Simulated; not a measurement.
```sh
dft run in.yaml --threads 2 --pin off --events-out ev --progress --plain --max-ram 4352MiB
```

```yaml
crystal:
  periodic: [false, false, false]
  atoms:
    - {symbol: C, position_ang: [-0.858812, 1.006237, -0.351008]}
    - {symbol: Si, position_ang: [0.053636, -0.476147, -0.286371]}
    - {symbol: C, position_ang: [1.503700, -1.088755, 0.454223]}
    - {symbol: F, position_ang: [1.756091, -2.339295, 0.927872]}
    - {symbol: H, position_ang: [-1.128582, 1.575858, 0.533750]}
    - {symbol: H, position_ang: [-1.326035, 1.322103, -1.278464]}
basis:
  gaussian: {orbitals: "def2-TZVPPD.json"}
total_charge: -1
hamiltonian: {xc: {name: B3LYP}, dispersion: d4}
```

Describe the molecule in this file.

The species is C₂H₂FSi⁻. This geometry has C1 symmetry. Coordination: 1 C trigonal planar; 1 Si bent; 1 C bent.

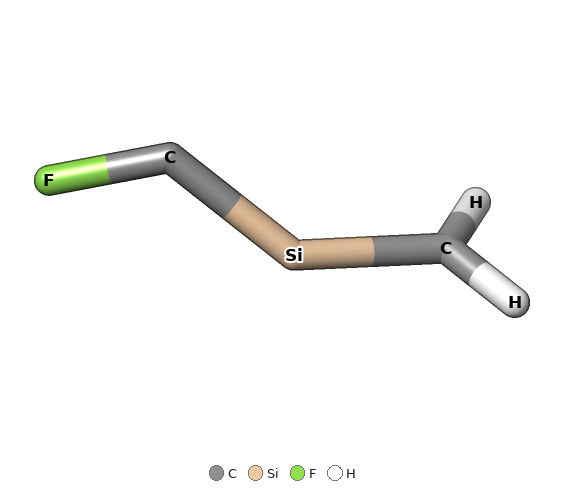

Cost: the B3LYP-D4/def2-TZVPPD run behind this (6 atoms in its input) took 3.3 s (wall time) on 2 threads of Arm Neoverse V2. The host was shared, and the program was a development build.
